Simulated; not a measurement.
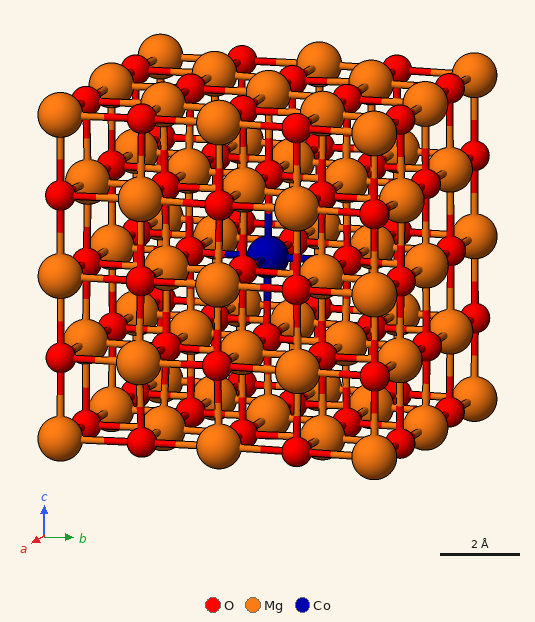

The starting structure (ball-and-stick view of the cell of the calculation, seen slightly off an axis).

Run report: Mg31CoO32 (charge +1), geometry relaxation (part 1 of 3)

System: Mg31CoO32 (defect cell, 64 atoms in the cell, total charge +1).
Method: DFT, PBEsol, PAW, plane waves.

## Log
```
Pseudopotentials: kind: paw
Functional definition: PBEsol
  exchange = pbesol_x
  correlation = pbesol_c
Crystal: 64 atoms, lattice volume = 598.823 Å³
Basis set: ecut = 420 eV, 11753 PW (Γ), exchange–correlation on 120×120×120 points (8 copies of the dense FFT grid, shifted against one another)
Bands: 325, of which v1, the nominal top of the filled ones, is band 259 counted from 1 (258 counted from 0)
Symmetry: 1 space group operations
k-points: 1
Non-local potential: O, projectors of the file, l = 0: 2, l = 1: 2, l = 2: 1
Non-local potential: Mg, projectors of the file, l = 0: 3, l = 1: 2, l = 2: 1
Non-local potential: Co, projectors of the file, l = 0: 3, l = 1: 2, l = 2: 3, l = 3: 1
PAW form: soft (Blöchl's): semilocal exchange-correlation on the pseudo side does not see the compensation charge
PAW frozen core: O, regenerated for the run's functional, and the local potential with it (the file was generated under x = pbe(κ = 0.804, μ = 0.2195149727645171), c = pbe(β = 0.06672455060314922))
PAW frozen core: Mg, regenerated for the run's functional, and the local potential with it (the file was generated under x = pbe(κ = 0.804, μ = 0.2195149727645171), c = pbe(β = 0.06672455060314922))
PAW frozen core: Co, regenerated for the run's functional, and the local potential with it (the file was generated under x = pbe(κ = 0.804, μ = 0.2195149727645171), c = pbe(β = 0.06672455060314922))
PAW one-centre angular grid: O, 110 points (default); XC on 64 Gauss nodes
PAW one-centre angular grid: Mg, 110 points (default); XC on 64 Gauss nodes
PAW one-centre angular grid: Co, 590 points (default); XC on 64 Gauss nodes
Initial density: superposition of atomic densities (chi_scale 0.1, normalization cell, long waves kept (reshape's long-wave potential 0.06 eV rms))
Starting moments: Σ|m| = 4 μB on 1 of 64 sites
Initial wavefunctions: pseudopotential atomic-orbital guess
Functional: x = pbesol(κ = 0.804, μ = 0.12345679012345678), c = pbesol(β = 0.046)
SCF iter   1: F=—  HF=-82416.188163 eV  |F-HF|=—  |Δ(HF+E_count)|=         —  Δρ=4.11e-2 (↑4.11e-2 ↓4.01e-2)  dr2=2.06e1  dr2_m=3.06e-1  M=3.894 μB ∫|m|=3.897 μB  β_m=0.30  ethr=3.10e-3  ⟨swp⟩=6.0  Hψ=2412  notcnv=0  defer=13
Mixer restart at iter 1: flushing history
preconditioner: auto → Resta (q_TF=auto, 2.663 Å⁻¹)  ε∞=3.6  [insulator: Δε(μ)=0.031 eV  Ē_g=15.240 eV  σ=0.010 eV  W_gap=0.50  n_scr=178 (ndim 8)  ℏωp=24.6 eV  f_vac=0.000  D(μ)=71.95/eV (n_scr^D=1020)  ε∞_Penn≈3.6]
spin=Collinear: Resta preconditioning applied to the charge; magnetization (m = ρ↑ − ρ↓) channel mixes plain (no charge-response kernel on spin).
SCF iter   2: F=—  HF=-82413.778556 eV  |F-HF|=—  |Δ(HF+E_count)|=    2.41e0  Δρ=2.73e-2 (↑2.71e-2 ↓2.73e-2)  dr2=9.45e0  dr2_m=3.35e-1  M=4.000 μB ∫|m|=4.020 μB  β_m=0.54  ethr=3.10e-3  ⟨swp⟩=2.0  Hψ=1114  notcnv=0  defer=120
SCF iter   3: F=—  HF=-82412.996990 eV  |F-HF|=—  |Δ(HF+E_count)|=   7.82e-1  Δρ=1.54e-2 (↑1.05e-2 ↓1.54e-2)  dr2=2.48e0  dr2_m=7.51e-2  M=4.000 μB ∫|m|=4.050 μB  β_m=0.50  ethr=1.82e-3  ⟨swp⟩=2.0  Hψ=1153  notcnv=0  defer=120
SCF iter   4: F=—  HF=-82413.007709 eV  |F-HF|=—  |Δ(HF+E_count)|=   1.07e-2  Δρ=3.45e-3 (↑3.23e-3 ↓3.45e-3)  dr2=1.35e-1  dr2_m=9.60e-3  M=4.000 μB ∫|m|=4.087 μB  β_m=0.64  ethr=4.79e-4  ⟨swp⟩=3.0  Hψ=1283  notcnv=0  defer=120
SCF iter   5: F=—  HF=-82413.069579 eV  |F-HF|=—  |Δ(HF+E_count)|=         —  Δρ=7.31e-3 (↑1.09e-3 ↓7.31e-3)  dr2=8.52e-2  dr2_m=7.26e-2  M=4.000 μB ∫|m|=4.107 μB  β_m=1.00  ethr=2.60e-5  ⟨swp⟩=2.0  Hψ=1278  notcnv=0  defer=120
Mixer restart at iter 5: flushing history
SCF iter   6: F=—  HF=-82413.073539 eV  |F-HF|=—  |Δ(HF+E_count)|=   3.96e-3  Δρ=1.72e-3 (↑1.26e-3 ↓1.72e-3)  dr2=2.54e-2  dr2_m=1.22e-3  M=4.000 μB ∫|m|=4.116 μB  β_m=0.64  ethr=9.65e-6  ⟨swp⟩=3.0  Hψ=1186  notcnv=0  defer=120
SCF iter   7: F=—  HF=-82413.072129 eV  |F-HF|=—  |Δ(HF+E_count)|=   1.41e-3  Δρ=2.23e-3 (↑7.82e-4 ↓2.23e-3)  dr2=3.87e-2  dr2_m=3.34e-3  M=4.000 μB ∫|m|=4.115 μB  β_m=0.50  ethr=4.91e-6  ⟨swp⟩=3.0  Hψ=1281  notcnv=0  defer=120
SCF iter   8: F=—  HF=-82413.068661 eV  |F-HF|=—  |Δ(HF+E_count)|=   3.47e-3  Δρ=5.47e-4 (↑2.31e-4 ↓5.47e-4)  dr2=1.03e-3  dr2_m=4.00e-4  M=4.000 μB ∫|m|=4.117 μB  β_m=0.67  ethr=4.91e-6  ⟨swp⟩=2.5  Hψ=1182  notcnv=0  defer=120
SCF iter   9: F=—  HF=-82413.063190 eV  |F-HF|=—  |Δ(HF+E_count)|=   5.47e-3  Δρ=2.18e-4 (↑7.49e-5 ↓2.18e-4)  dr2=1.79e-4  dr2_m=5.44e-5  M=4.000 μB ∫|m|=4.118 μB  β_m=0.73  ethr=1.98e-7  ⟨swp⟩=2.0  Hψ=1225  notcnv=0  defer=120
SCF iter  10: F=—  HF=-82413.063247 eV  |F-HF|=—  |Δ(HF+E_count)|=   5.70e-5  Δρ=2.03e-4 (↑4.63e-5 ↓2.03e-4)  dr2=1.68e-4  dr2_m=4.65e-5  M=4.000 μB ∫|m|=4.118 μB  β_m=0.86  ethr=3.45e-8  ⟨swp⟩=2.0  Hψ=1170  notcnv=0  defer=120
SCF iter  11: F=—  HF=-82413.063317 eV  |F-HF|=—  |Δ(HF+E_count)|=   7.07e-5  Δρ=1.62e-4 (↑8.34e-5 ↓1.62e-4)  dr2=1.73e-4  dr2_m=2.35e-5  M=4.000 μB ∫|m|=4.118 μB  β_m=0.84  ethr=3.24e-8  ⟨swp⟩=2.0  Hψ=1172  notcnv=0  defer=120
SCF iter  12: F=—  HF=-82413.063341 eV  |F-HF|=—  |Δ(HF+E_count)|=   2.36e-5  Δρ=1.84e-4 (↑5.68e-5 ↓1.84e-4)  dr2=2.53e-4  dr2_m=2.65e-5  M=4.000 μB ∫|m|=4.118 μB  β_m=0.92  ethr=3.24e-8  ⟨swp⟩=2.0  Hψ=1174  notcnv=0  defer=120
SCF iter  13: F=—  HF=-82413.063341 eV  |F-HF|=—  |Δ(HF+E_count)|=   2.67e-7  Δρ=5.95e-5 (↑1.83e-5 ↓5.95e-5)  dr2=2.02e-5  dr2_m=3.81e-6  M=4.000 μB ∫|m|=4.118 μB  β_m=0.96  ethr=3.24e-8  ⟨swp⟩=2.0  Hψ=1172  notcnv=0  defer=120
SCF iter  14: F=—  HF=-82413.063345 eV  |F-HF|=—  |Δ(HF+E_count)|=   3.75e-6  Δρ=3.81e-5 (↑1.52e-5 ↓3.81e-5)  dr2=8.38e-6  dr2_m=1.49e-6  M=4.000 μB ∫|m|=4.118 μB  β_m=0.98  ethr=3.90e-9  ⟨swp⟩=2.0  Hψ=1168  notcnv=0  defer=120
SCF iter  15: F=—  HF=-82413.063346 eV  |F-HF|=—  |Δ(HF+E_count)|=   5.64e-7  Δρ=3.14e-5 (↑9.90e-6 ↓3.14e-5)  dr2=4.32e-6  dr2_m=1.04e-6  M=4.000 μB ∫|m|=4.118 μB  β_m=0.99  ethr=1.62e-9  ⟨swp⟩=2.0  Hψ=1168  notcnv=0  defer=120
SCF iter  16: F=—  HF=-82413.063348 eV  |F-HF|=—  |Δ(HF+E_count)|=   2.20e-6  Δρ=3.90e-5 (↑1.21e-5 ↓3.90e-5)  dr2=1.03e-5  dr2_m=1.30e-6  M=4.000 μB ∫|m|=4.118 μB  β_m=1.00  ethr=8.35e-10  ⟨swp⟩=2.0  Hψ=1170  notcnv=0  defer=120
SCF iter  17: F=-82413.063336 eV  HF=-82413.063350 eV  |F-HF|=1.35e-5  |Δ(HF+E_count)|=   2.03e-6  Δρ=5.31e-5 (↑1.45e-5 ↓5.31e-5)  dr2=1.58e-5  dr2_m=2.96e-6  M=4.000 μB ∫|m|=4.118 μB  ethr=8.35e-10  ⟨swp⟩=10.0  Hψ=3783  notcnv=0
SCF 1 converged in 17 iterations: F = -82413.063336 eV  dr2 = 1.58e-5
  greatest PAW one-centre occupation: 1.003 electrons in one spin orbital (limit 2), on the Co atom at site 63 (counted from 0), in its partial waves of l = 1
relax step   1: F+E_penalty+E_count = -82413.06333630 eV  Δ(F+E_penalty+E_count) = +0.000e0 eV  max|allowed force component| = 1.050e0 eV/Å  Δτ_max = 0.0000 Å  (17 SCF iters, dr2 threshold 2.25e-5 eV, accepted)
Initial density: handed on by an earlier stage of this run
Starting moments: Σ|m| = 4 μB on 1 of 64 sites; this step starts from the density that it was given
Initial wavefunctions: those handed on with the density
iter 1 solved again at ethr=1.22e-5 eV; its pass at ethr=3.10e-3 eV (dr2=6.34e-2 eV) is discarded
preconditioner: auto → Resta (q_TF=auto, 2.663 Å⁻¹)  ε∞=3.5  [insulator: Δε(μ)=0.096 eV  Ē_g=15.480 eV  σ=0.010 eV  W_gap=0.98  n_scr=178 (ndim 8)  ℏωp=24.6 eV  f_vac=0.000  D(μ)=1.71/eV (n_scr^D=0)  ε∞_Penn≈3.5]
spin=Collinear: Resta preconditioning applied to the charge; magnetization (m = ρ↑ − ρ↓) channel mixes plain (no charge-response kernel on spin).
relax step   2: F+E_penalty+E_count = -82413.49736125 eV  Δ(F+E_penalty+E_count) = -4.340e-1 eV  max|allowed force component| = 5.890e-1 eV/Å  Δτ_max = 0.0451 Å  (8 SCF iters, dr2 threshold 6.89e-5 eV, accepted)
preconditioner: auto → Resta (q_TF=auto, 2.663 Å⁻¹)  ε∞=3.5  [insulator: Δε(μ)=0.101 eV  Ē_g=15.478 eV  σ=0.010 eV  W_gap=0.99  n_scr=178 (ndim 8)  ℏωp=24.6 eV  f_vac=0.000  D(μ)=1.40/eV (n_scr^D=0)  ε∞_Penn≈3.5]
spin=Collinear: Resta preconditioning applied to the charge; magnetization (m = ρ↑ − ρ↓) channel mixes plain (no charge-response kernel on spin).
relax step   3: F+E_penalty+E_count = -82413.69542561 eV  Δ(F+E_penalty+E_count) = -1.981e-1 eV  max|allowed force component| = 1.678e-1 eV/Å  Δτ_max = 0.0376 Å  (9 SCF iters, dr2 threshold 2.17e-5 eV, accepted)
preconditioner: auto → Resta (q_TF=auto, 2.663 Å⁻¹)  ε∞=3.5  [insulator: Δε(μ)=0.110 eV  Ē_g=15.478 eV  σ=0.010 eV  W_gap=0.99  n_scr=178 (ndim 8)  ℏωp=24.6 eV  f_vac=0.000  D(μ)=0.87/eV (n_scr^D=0)  ε∞_Penn≈3.5]
spin=Collinear: Resta preconditioning applied to the charge; magnetization (m = ρ↑ − ρ↓) channel mixes plain (no charge-response kernel on spin).
relax step   4: F+E_penalty+E_count = -82413.71264083 eV  Δ(F+E_penalty+E_count) = -1.722e-2 eV  max|allowed force component| = 7.232e-2 eV/Å  Δτ_max = 0.0139 Å  (9 SCF iters, dr2 threshold 2.29e-6 eV, accepted)
preconditioner: auto → Resta (q_TF=auto, 2.663 Å⁻¹)  ε∞=3.5  [insulator: Δε(μ)=0.113 eV  Ē_g=15.478 eV  σ=0.010 eV  W_gap=0.99  n_scr=178 (ndim 8)  ℏωp=24.6 eV  f_vac=0.000  D(μ)=0.75/eV (n_scr^D=0)  ε∞_Penn≈3.5]
spin=Collinear: Resta preconditioning applied to the charge; magnetization (m = ρ↑ − ρ↓) channel mixes plain (no charge-response kernel on spin).
SCF iter  10: F=—  HF=-82413.715082 eV  |F-HF|=—  |Δ(HF+E_count)|=   5.75e-8  Δρ=4.86e-6 (↑9.60e-7 ↓4.86e-6)  dr2=4.84e-8  dr2_m=3.05e-8  M=4.000 μB ∫|m|=4.099 μB  β_m=0.98  ethr=1.30e-11  ⟨swp⟩=2.0  Hψ=1170  notcnv=0  defer=120
SCF iter  11: F=—  HF=-82413.715082 eV  |F-HF|=—  |Δ(HF+E_count)|=   5.87e-8  Δρ=4.05e-6 (↑1.50e-6 ↓4.05e-6)  dr2=5.60e-8  dr2_m=1.92e-8  M=4.000 μB ∫|m|=4.099 μB  β_m=0.99  ethr=9.34e-12  ⟨swp⟩=2.0  Hψ=1170  notcnv=0  defer=120
SCF iter  12: F=—  HF=-82413.715082 eV  |F-HF|=—  |Δ(HF+E_count)|=   6.68e-8  Δρ=1.65e-6 (↑9.51e-7 ↓1.65e-6)  dr2=2.16e-8  dr2_m=2.05e-9  M=4.000 μB ∫|m|=4.099 μB  β_m=0.95  ethr=9.34e-12  ⟨swp⟩=3.0  Hψ=1656  notcnv=0  defer=120
SCF iter  13: F=-82413.715082 eV  HF=-82413.715082 eV  |F-HF|=1.93e-8  |Δ(HF+E_count)|=   6.66e-9  Δρ=1.86e-6 (↑6.69e-7 ↓1.86e-6)  dr2=2.32e-8  dr2_m=4.89e-9  M=4.000 μB ∫|m|=4.099 μB  ethr=4.18e-12  ⟨swp⟩=6.0  Hψ=2642  notcnv=0
SCF 5 converged in 13 iterations: F = -82413.715082 eV  dr2 = 2.32e-8
relax step   5: F+E_penalty+E_count = -82413.71508175 eV  Δ(F+E_penalty+E_count) = -2.441e-3 eV  max|allowed force component| = 4.151e-2 eV/Å  Δτ_max = 0.0057 Å  (13 SCF iters, accepted)
SCF iter   1: F=—  HF=-82413.715528 eV  |F-HF|=—  |Δ(HF+E_count)|=         —  Δρ=1.88e-4 (↑8.37e-5 ↓1.88e-4)  dr2=1.79e-4  dr2_m=4.47e-5  M=4.000 μB ∫|m|=4.099 μB  β_m=0.65  ethr=3.08e-7  ⟨swp⟩=2.0  Hψ=1038  notcnv=0  defer=120
preconditioner: auto → Resta (q_TF=auto, 2.663 Å⁻¹)  ε∞=3.5  [insulator: Δε(μ)=0.115 eV  Ē_g=15.478 eV  σ=0.010 eV  W_gap=0.99  n_scr=178 (ndim 8)  ℏωp=24.6 eV  f_vac=0.000  D(μ)=0.70/eV (n_scr^D=0)  ε∞_Penn≈3.5]
spin=Collinear: Resta preconditioning applied to the charge; magnetization (m = ρ↑ − ρ↓) channel mixes plain (no charge-response kernel on spin).
SCF iter   2: F=—  HF=-82413.715427 eV  |F-HF|=—  |Δ(HF+E_count)|=   1.01e-4  Δρ=1.14e-4 (↑4.03e-5 ↓1.14e-4)  dr2=4.35e-5  dr2_m=1.72e-5  M=4.000 μB ∫|m|=4.099 μB  β_m=0.65  ethr=3.46e-8  ⟨swp⟩=2.0  Hψ=1010  notcnv=0  defer=120
SCF iter   3: F=—  HF=-82413.715435 eV  |F-HF|=—  |Δ(HF+E_count)|=   8.26e-6  Δρ=7.76e-5 (↑1.81e-5 ↓7.76e-5)  dr2=1.22e-5  dr2_m=7.95e-6  M=4.000 μB ∫|m|=4.099 μB  β_m=0.82  ethr=8.41e-9  ⟨swp⟩=2.0  Hψ=1170  notcnv=0  defer=120
SCF iter   4: F=—  HF=-82413.715443 eV  |F-HF|=—  |Δ(HF+E_count)|=   8.13e-6  Δρ=6.30e-5 (↑1.42e-5 ↓6.30e-5)  dr2=9.01e-6  dr2_m=5.01e-6  M=4.000 μB ∫|m|=4.099 μB  β_m=0.46  ethr=2.35e-9  ⟨swp⟩=2.0  Hψ=1170  notcnv=0  defer=120
SCF iter   5: F=—  HF=-82413.715451 eV  |F-HF|=—  |Δ(HF+E_count)|=   8.31e-6  Δρ=4.12e-5 (↑9.43e-6 ↓4.12e-5)  dr2=3.25e-6  dr2_m=2.24e-6  M=4.000 μB ∫|m|=4.099 μB  β_m=0.65  ethr=1.74e-9  ⟨swp⟩=2.0  Hψ=1170  notcnv=0  defer=120
SCF iter   6: F=—  HF=-82413.715458 eV  |F-HF|=—  |Δ(HF+E_count)|=   6.70e-6  Δρ=1.85e-5 (↑6.07e-6 ↓1.85e-5)  dr2=9.62e-7  dr2_m=4.64e-7  M=4.000 μB ∫|m|=4.099 μB  β_m=0.88  ethr=6.28e-10  ⟨swp⟩=3.5  Hψ=1388  notcnv=0  defer=120
SCF iter   7: F=—  HF=-82413.715460 eV  |F-HF|=—  |Δ(HF+E_count)|=   1.59e-6  Δρ=1.11e-5 (↑4.27e-6 ↓1.11e-5)  dr2=6.45e-7  dr2_m=1.20e-7  M=4.000 μB ∫|m|=4.099 μB  β_m=0.94  ethr=1.86e-10  ⟨swp⟩=3.0  Hψ=1434  notcnv=0  defer=120
SCF iter   8: F=—  HF=-82413.715460 eV  |F-HF|=—  |Δ(HF+E_count)|=   1.11e-7  Δρ=8.62e-6 (↑5.40e-6 ↓8.62e-6)  dr2=4.01e-7  dr2_m=7.39e-8  M=4.000 μB ∫|m|=4.099 μB  β_m=0.97  ethr=1.24e-10  ⟨swp⟩=2.0  Hψ=1170  notcnv=0  defer=120
SCF iter   9: F=—  HF=-82413.715460 eV  |F-HF|=—  |Δ(HF+E_count)|=   3.59e-8  Δρ=5.98e-6 (↑9.39e-7 ↓5.98e-6)  dr2=6.58e-8  dr2_m=4.67e-8  M=4.000 μB ∫|m|=4.099 μB  β_m=0.99  ethr=7.75e-11  ⟨swp⟩=2.0  Hψ=1170  notcnv=0  defer=120
SCF iter  10: F=—  HF=-82413.715460 eV  |F-HF|=—  |Δ(HF+E_count)|=   1.05e-7  Δρ=4.26e-6 (↑1.21e-6 ↓4.26e-6)  dr2=4.82e-8  dr2_m=2.25e-8  M=4.000 μB ∫|m|=4.099 μB  β_m=0.99  ethr=1.27e-11  ⟨swp⟩=2.5  Hψ=1171  notcnv=0  defer=120
SCF iter  11: F=—  HF=-82413.715460 eV  |F-HF|=—  |Δ(HF+E_count)|=   1.05e-7  Δρ=6.70e-6 (↑2.08e-6 ↓6.70e-6)  dr2=1.45e-7  dr2_m=5.29e-8  M=4.000 μB ∫|m|=4.099 μB  β_m=0.87  ethr=9.31e-12  ⟨swp⟩=3.0  Hψ=1656  notcnv=0  defer=120
SCF iter  12: F=-82413.715460 eV  HF=-82413.715460 eV  |F-HF|=1.22e-8  |Δ(HF+E_count)|=   9.98e-9  Δρ=1.82e-6 (↑3.89e-7 ↓1.82e-6)  dr2=1.61e-8  dr2_m=3.82e-9  M=4.000 μB ∫|m|=4.099 μB  ethr=9.31e-12  ⟨swp⟩=5.0  Hψ=2525  notcnv=0
SCF 6 converged in 12 iterations: F = -82413.715460 eV  dr2 = 1.61e-8
relax step   6: F+E_penalty+E_count = -82413.71545988 eV  Δ(F+E_penalty+E_count) = -3.781e-4 eV  max|allowed force component| = 2.887e-2 eV/Å  Δτ_max = 0.0028 Å  (12 SCF iters, accepted)
```

Cost: a run of the PBEsol relaxation behind this (64 atoms in its input) took 10 s on one NVIDIA GB200 GPU, with 8 threads of Arm Neoverse V2. Command: `dft run in.yaml --threads 8 --pin off --max-ram 118750MiB --runs-dir r --events-out ev --progress --plain --backend cuda --devices 0, --max-vram 170GiB`. The host was shared, so the time is rough. The program was a development build.
